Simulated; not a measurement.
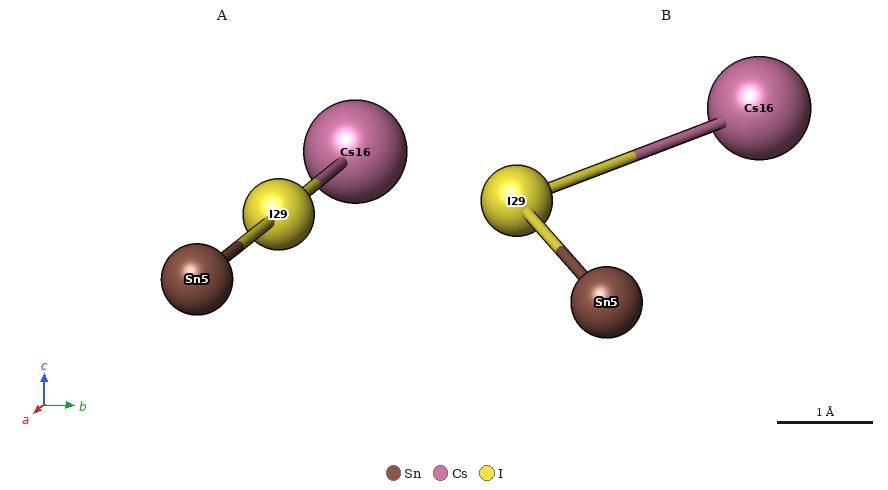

Two geometries of a defect cell of composition Sn₈Cs₈I₂₄, drawn at one scale. One is the start of a relaxation, the other its converged end. A ball-and-stick model of the atoms within 4.2 Å of the atom that moves most (axes of the cell of the calculation (origin shifted)), seen slightly off an axis.

Method: DFT, PBEsol, PAW, plane waves. Settings: plane-wave cutoff 420 eV; k-point mesh 1 × 1 × 1; mesh shifted by (0.25, 0.25, 0.25); no spin polarisation; atoms relaxed in a fixed cell; force threshold 0.03 eV/Å; at most 80 steps.

Which one is relaxed?

Structure B is the relaxed one. The atoms of the start lie slightly off their symmetric places, so part of the fall in energy undoes that. The largest move is that of I29, 2.21 Å roughly along [1 −2 0]. Largest moves by element: I 2.21 Å, Sn 1.93 Å, Cs 1.14 Å. The cell doesn't change. Among the contacts that change: Cs16–I29 3.047 → 3.567 Å, Sn5–I29 3.109 → 2.971 Å. The energy falls by 5.056 eV per cell of the calculation in 34 geometry steps. Largest force component: 1.8 eV/Å at the start, 0.017 eV/Å at the end. The run took 27 s on 1 × NVIDIA GB200 with 8 threads of Arm Neoverse-V2, peak memory 2.2 GiB.
